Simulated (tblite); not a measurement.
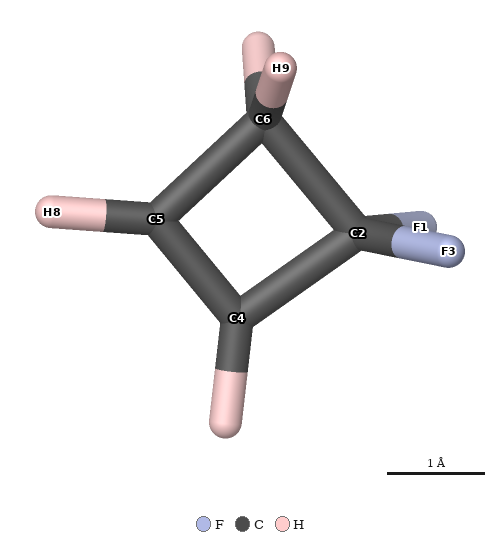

Fig. 1: The input geometry (stick view, seen on its broad side; atoms are numbered from 1 in the order of the input). Bond lengths as drawn: C–C 1.34 to 1.55 Å, C–F 1.34 to 1.36 Å and C–H 1.09 to 1.10 Å.

Geometry relaxation of C4H4F2

- system: C4H4F2, SMILES FC1(F)C=CC1
- method: GFN2-xTB geometry optimisation, gas phase (tblite 0.8.0)

It belongs to a series of runs on one base structure; here: constitutional isomer.

**The program's output**
```
step      E/eV     max force
  0    -544.50140    1.300
  1    -544.53870    0.605
  2    -544.54936    0.320
  3    -544.55414    0.211
  4    -544.55544    0.179
  5    -544.55624    0.082
  6    -544.55678    0.070
  7    -544.55701    0.042
  8    -544.55716    0.033
  9    -544.55723    0.024
 10    -544.55729    0.026
 11    -544.55734    0.019
 12    -544.55737    0.012
 13    -544.55738    0.008
```

**Trajectory as extended XYZ (Å, eV, eV/Å), 14 frames, from step=0 to step=13**
```
10
Properties=species:S:1:pos:R:3:forces:R:3 step=0 energy=-544.50140
F    -1.5694   -0.7970    1.0530    0.0120  -0.0880  -0.0540
C    -0.8433   -0.4212   -0.0301    1.2030   0.2940   0.3970
F    -1.6498   -0.5447   -1.0893   -0.3050  -0.1240  -0.3700
C     0.5646   -0.9898   -0.1492    0.3190  -0.5040   0.0100
C     1.1721    0.1949   -0.0154   -0.3620  -0.3000  -0.1220
C    -0.1351    0.9493    0.1126    0.0840   0.7430   0.3890
H     0.9141   -2.0126   -0.2776   -0.2000   0.4270   0.0380
H     2.2172    0.5229   -0.0198   -0.7730  -0.2040   0.0330
H    -0.3595    1.6543   -0.6865   -0.0050  -0.0320  -0.0500
H    -0.3021    1.4485    1.0800    0.0270  -0.2120  -0.2710
10
Properties=species:S:1:pos:R:3:forces:R:3 step=1 energy=-544.53870
F    -1.5692   -0.7983    1.0522    0.1790  -0.0150  -0.1790
C    -0.8261   -0.4170   -0.0244    0.2520   0.0730   0.0590
F    -1.6541   -0.5464   -1.0946    0.1490  -0.0270   0.1070
C     0.5691   -0.9970   -0.1491    0.0640   0.0430   0.0720
C     1.1669    0.1906   -0.0172   -0.1990  -0.0890  -0.0610
C    -0.1339    0.9599    0.1181    0.2220   0.1470   0.0020
H     0.9112   -2.0065   -0.2771   -0.0590   0.0110  -0.0160
H     2.2062    0.5199   -0.0194   -0.5830  -0.1600   0.0220
H    -0.3596    1.6539   -0.6872   -0.0130   0.0230  -0.0660
H    -0.3017    1.4454    1.0761   -0.0110  -0.0070   0.0620
10
Properties=species:S:1:pos:R:3:forces:R:3 step=2 energy=-544.54936
F    -1.5658   -0.7988    1.0487    0.1790  -0.0090  -0.1160
C    -0.8183   -0.4149   -0.0223   -0.0420   0.0350  -0.0420
F    -1.6521   -0.5473   -1.0936    0.2310   0.0030   0.1520
C     0.5712   -0.9975   -0.1477   -0.0780  -0.0680   0.0430
C     1.1623    0.1882   -0.0186   -0.0600   0.1120  -0.0160
C    -0.1296    0.9646    0.1191    0.0960  -0.0010  -0.0700
H     0.9096   -2.0051   -0.2773   -0.0250  -0.0640  -0.0210
H     2.1933    0.5164   -0.0189   -0.3090  -0.0820   0.0130
H    -0.3598    1.6542   -0.6886    0.0030   0.0340  -0.0500
H    -0.3019    1.4448    1.0765    0.0040   0.0410   0.1070
10
Properties=species:S:1:pos:R:3:forces:R:3 step=3 energy=-544.55414
F    -1.5605   -0.7994    1.0448    0.1100  -0.0200   0.0080
C    -0.8139   -0.4127   -0.0217   -0.0900   0.0130  -0.0630
F    -1.6468   -0.5477   -1.0905    0.1730   0.0130   0.0550
C     0.5707   -1.0004   -0.1462   -0.0390   0.1720   0.0450
C     1.1585    0.1893   -0.0198   -0.1760  -0.1140  -0.0190
C    -0.1257    0.9678    0.1187   -0.0600  -0.0340  -0.0370
H     0.9080   -2.0052   -0.2778    0.0030  -0.1400  -0.0240
H     2.1801    0.5129   -0.0183    0.0370   0.0310   0.0080
H    -0.3599    1.6550   -0.6903    0.0160   0.0400  -0.0300
H    -0.3018    1.4450    1.0786    0.0270   0.0400   0.0580
10
Properties=species:S:1:pos:R:3:forces:R:3 step=4 energy=-544.55544
F    -1.5574   -0.7999    1.0438    0.0620  -0.0290   0.0560
C    -0.8136   -0.4118   -0.0223   -0.0630   0.0130  -0.0180
F    -1.6428   -0.5477   -1.0891    0.0910   0.0030  -0.0350
C     0.5702   -0.9988   -0.1451   -0.0830  -0.1590  -0.0070
C     1.1546    0.1877   -0.0204    0.0630   0.1080   0.0080
C    -0.1256    0.9685    0.1182   -0.1120   0.0080  -0.0020
H     0.9076   -2.0072   -0.2783   -0.0310  -0.0260  -0.0060
H     2.1769    0.5124   -0.0180    0.0210   0.0220   0.0050
H    -0.3596    1.6559   -0.6912    0.0180   0.0350  -0.0150
H    -0.3013    1.4456    1.0799    0.0330   0.0250   0.0140
10
Properties=species:S:1:pos:R:3:forces:R:3 step=5 energy=-544.55624
F    -1.5557   -0.8004    1.0445    0.0340  -0.0300   0.0600
C    -0.8145   -0.4114   -0.0228   -0.0020   0.0030   0.0180
F    -1.6404   -0.5477   -1.0892    0.0340  -0.0050  -0.0740
C     0.5689   -1.0000   -0.1449   -0.0240  -0.0520  -0.0020
C     1.1541    0.1883   -0.0205    0.0100   0.0160   0.0010
C    -0.1273    0.9687    0.1181   -0.0650   0.0120   0.0050
H     0.9070   -2.0084   -0.2785   -0.0370  -0.0140  -0.0020
H     2.1766    0.5127   -0.0179    0.0130   0.0210   0.0050
H    -0.3593    1.6566   -0.6917    0.0110   0.0310  -0.0080
H    -0.3007    1.4461    1.0804    0.0260   0.0180  -0.0010
10
Properties=species:S:1:pos:R:3:forces:R:3 step=6 energy=-544.55678
F    -1.5534   -0.8015    1.0461    0.0100  -0.0250   0.0390
C    -0.8151   -0.4110   -0.0228    0.0180  -0.0170   0.0290
F    -1.6376   -0.5477   -1.0907   -0.0040  -0.0120  -0.0690
C     0.5676   -1.0010   -0.1445    0.0210   0.0190   0.0000
C     1.1532    0.1885   -0.0207   -0.0130  -0.0240  -0.0020
C    -0.1296    0.9691    0.1179    0.0050   0.0110   0.0060
H     0.9058   -2.0098   -0.2788   -0.0430   0.0030   0.0020
H     2.1763    0.5132   -0.0176   -0.0100   0.0130   0.0030
H    -0.3588    1.6580   -0.6923    0.0020   0.0190   0.0040
H    -0.2996    1.4470    1.0810    0.0150   0.0120  -0.0130
10
Properties=species:S:1:pos:R:3:forces:R:3 step=7 energy=-544.55701
F    -1.5518   -0.8025    1.0474   -0.0020  -0.0200   0.0170
C    -0.8152   -0.4111   -0.0224    0.0130  -0.0200   0.0150
F    -1.6359   -0.5480   -1.0925   -0.0080  -0.0140  -0.0370
C     0.5672   -1.0014   -0.1443    0.0230   0.0350   0.0010
C     1.1525    0.1883   -0.0208   -0.0100  -0.0190  -0.0010
C    -0.1306    0.9695    0.1179    0.0300   0.0020   0.0020
H     0.9044   -2.0105   -0.2789   -0.0400   0.0070   0.0040
H     2.1756    0.5137   -0.0174   -0.0140   0.0100   0.0020
H    -0.3585    1.6590   -0.6926   -0.0020   0.0080   0.0120
H    -0.2989    1.4477    1.0811    0.0090   0.0100  -0.0150
10
Properties=species:S:1:pos:R:3:forces:R:3 step=8 energy=-544.55716
F    -1.5507   -0.8036    1.0486   -0.0060  -0.0140  -0.0070
C    -0.8151   -0.4115   -0.0219    0.0030  -0.0100  -0.0030
F    -1.6347   -0.5484   -1.0942   -0.0010  -0.0140   0.0020
C     0.5672   -1.0014   -0.1442    0.0100   0.0240   0.0000
C     1.1520    0.1882   -0.0209    0.0020  -0.0030   0.0010
C    -0.1307    0.9698    0.1179    0.0270  -0.0060  -0.0020
H     0.9026   -2.0109   -0.2789   -0.0320   0.0050   0.0040
H     2.1747    0.5141   -0.0173   -0.0060   0.0100   0.0010
H    -0.3583    1.6599   -0.6926   -0.0020  -0.0010   0.0160
H    -0.2981    1.4484    1.0810    0.0060   0.0090  -0.0120
10
Properties=species:S:1:pos:R:3:forces:R:3 step=9 energy=-544.55723
F    -1.5503   -0.8044    1.0490   -0.0050  -0.0100  -0.0180
C    -0.8151   -0.4118   -0.0218   -0.0010   0.0000  -0.0090
F    -1.6342   -0.5488   -1.0950    0.0040  -0.0130   0.0190
C     0.5673   -1.0011   -0.1441   -0.0010   0.0070   0.0000
C     1.1520    0.1883   -0.0209    0.0090   0.0070   0.0010
C    -0.1304    0.9698    0.1179    0.0120  -0.0070  -0.0010
H     0.9012   -2.0109   -0.2788   -0.0240   0.0000   0.0030
H     2.1743    0.5146   -0.0172    0.0030   0.0110   0.0000
H    -0.3583    1.6602   -0.6923   -0.0020  -0.0040   0.0130
H    -0.2977    1.4489    1.0807    0.0050   0.0070  -0.0080
10
Properties=species:S:1:pos:R:3:forces:R:3 step=10 energy=-544.55729
F    -1.5502   -0.8052    1.0490   -0.0030  -0.0060  -0.0230
C    -0.8150   -0.4121   -0.0218    0.0000   0.0090  -0.0070
F    -1.6338   -0.5495   -1.0953    0.0050  -0.0100   0.0230
C     0.5674   -1.0008   -0.1441   -0.0070  -0.0070  -0.0010
C     1.1521    0.1884   -0.0209    0.0110   0.0100   0.0000
C    -0.1299    0.9697    0.1178   -0.0060  -0.0030   0.0000
H     0.8996   -2.0109   -0.2787   -0.0140  -0.0050   0.0020
H     2.1741    0.5151   -0.0171    0.0100   0.0100   0.0000
H    -0.3583    1.6604   -0.6917   -0.0010  -0.0030   0.0060
H    -0.2972    1.4494    1.0802    0.0050   0.0050  -0.0010
10
Properties=species:S:1:pos:R:3:forces:R:3 step=11 energy=-544.55734
F    -1.5502   -0.8060    1.0485   -0.0020  -0.0030  -0.0190
C    -0.8149   -0.4122   -0.0219    0.0020   0.0120  -0.0020
F    -1.6335   -0.5502   -1.0951    0.0030  -0.0070   0.0160
C     0.5675   -1.0004   -0.1441   -0.0060  -0.0130   0.0000
C     1.1524    0.1886   -0.0209    0.0080   0.0080  -0.0010
C    -0.1295    0.9696    0.1179   -0.0140   0.0030   0.0020
H     0.8979   -2.0110   -0.2785   -0.0060  -0.0100   0.0010
H     2.1742    0.5158   -0.0171    0.0110   0.0080  -0.0010
H    -0.3583    1.6605   -0.6911   -0.0010  -0.0010  -0.0030
H    -0.2967    1.4499    1.0798    0.0040   0.0030   0.0060
10
Properties=species:S:1:pos:R:3:forces:R:3 step=12 energy=-544.55737
F    -1.5502   -0.8066    1.0479   -0.0020  -0.0020  -0.0090
C    -0.8147   -0.4121   -0.0219    0.0030   0.0070   0.0020
F    -1.6333   -0.5509   -1.0948   -0.0010  -0.0030   0.0050
C     0.5674   -1.0003   -0.1441   -0.0010  -0.0090   0.0000
C     1.1527    0.1887   -0.0209    0.0030   0.0030  -0.0010
C    -0.1295    0.9696    0.1179   -0.0100   0.0060   0.0030
H     0.8966   -2.0113   -0.2784   -0.0010  -0.0100   0.0000
H     2.1745    0.5165   -0.0170    0.0070   0.0050  -0.0010
H    -0.3584    1.6606   -0.6907   -0.0010   0.0010  -0.0080
H    -0.2963    1.4503    1.0796    0.0020   0.0010   0.0090
10
Properties=species:S:1:pos:R:3:forces:R:3 step=13 energy=-544.55738
F    -1.5503   -0.8068    1.0475   -0.0030  -0.0010  -0.0020
C    -0.8146   -0.4119   -0.0219    0.0020   0.0010   0.0020
F    -1.6333   -0.5512   -1.0946   -0.0020   0.0000  -0.0020
C     0.5675   -1.0004   -0.1441    0.0030  -0.0020   0.0010
C     1.1529    0.1888   -0.0210    0.0000   0.0000  -0.0010
C    -0.1296    0.9697    0.1180   -0.0020   0.0060   0.0020
H     0.8961   -2.0115   -0.2784    0.0000  -0.0060   0.0000
H     2.1747    0.5168   -0.0170    0.0020   0.0020  -0.0010
H    -0.3584    1.6607   -0.6907   -0.0010   0.0010  -0.0070
H    -0.2961    1.4505    1.0797    0.0020   0.0000   0.0080
```

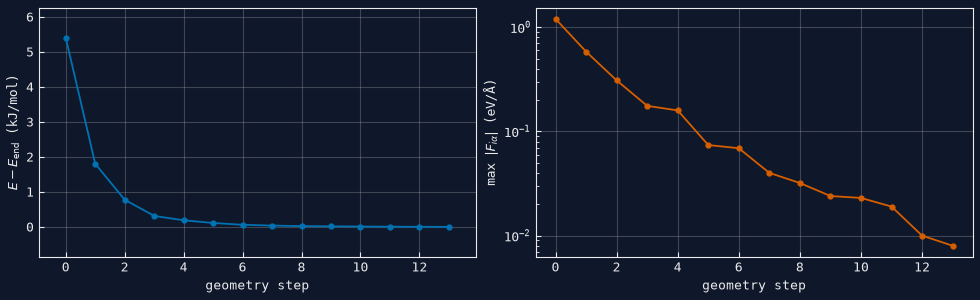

Fig. 2: Progress of the relaxation, step by step (steps are counted from 0).

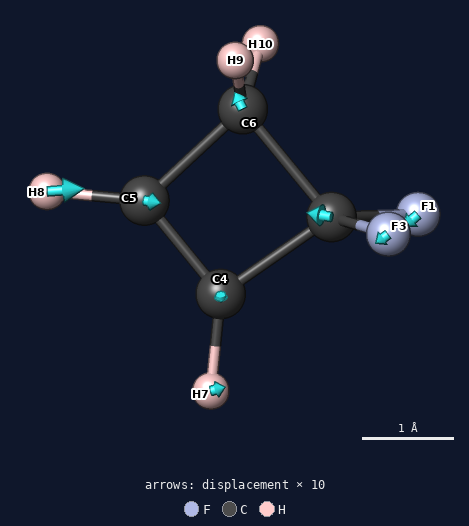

Fig. 3: The starting structure with the displacements as teal arrows, magnified 10 times (ball-and-stick view, seen at a tilt). The two geometries are laid on each other by the best rigid fit. After 13 geometry steps the energy has fallen by 5.40 kJ/mol. The largest force component goes from 1.2 to 0.008 eV/Å. The atom that moves furthest after the best rigid fit is H8 (0.043 Å). By element the largest moves are H 0.043 Å, C 0.031 Å, F 0.022 Å. Distances before and after: C5–H8 1.095 → 1.073 Å, C2–F3 1.337 → 1.357 Å, C4–H7 1.088 → 1.072 Å, C2–C4 1.523 → 1.507 Å. Among the angles that change: C2–C6–C5 86.9° → 84.6°, C4–C5–C6 93.3° → 95.6°, C4–C2–C6 85.1° → 87.1°. (Atoms are counted from 1 in the order of the input.)

This output came from the following input.

**Input file**
```
{"job": {"kind": "relax", "xc": "GFN2-xTB", "basis": "xTB"}, "charge": 0, "multiplicity": 1}
F     -1.569400    -0.797000     1.053000
C     -0.843300    -0.421200    -0.030100
F     -1.649800    -0.544700    -1.089300
C      0.564600    -0.989800    -0.149200
C      1.172100     0.194900    -0.015400
C     -0.135100     0.949300     0.112600
H      0.914100    -2.012600    -0.277600
H      2.217200     0.522900    -0.019800
H     -0.359500     1.654300    -0.686500
H     -0.302100     1.448500     1.080000
```

The first line tells a small driver script what to run in tblite; the rest is the geometry in Å.

Launched with:
```bash
OMP_NUM_THREADS=1 python <driver script> task.json out
```

**Results in brief**

| quantity | value |
| --- | --- |
| outcome | converged |
| total energy | −544.5574 eV |
| hardware | 1 CPU thread, shared host |
| peak memory | 0.18 GiB |

Run time: the GFN2-xTB geometry optimisation behind this (10 atoms in its input) took 0.14 s of wall time on one thread of Intel Xeon at 2.5 GHz. The machine was shared with other jobs.
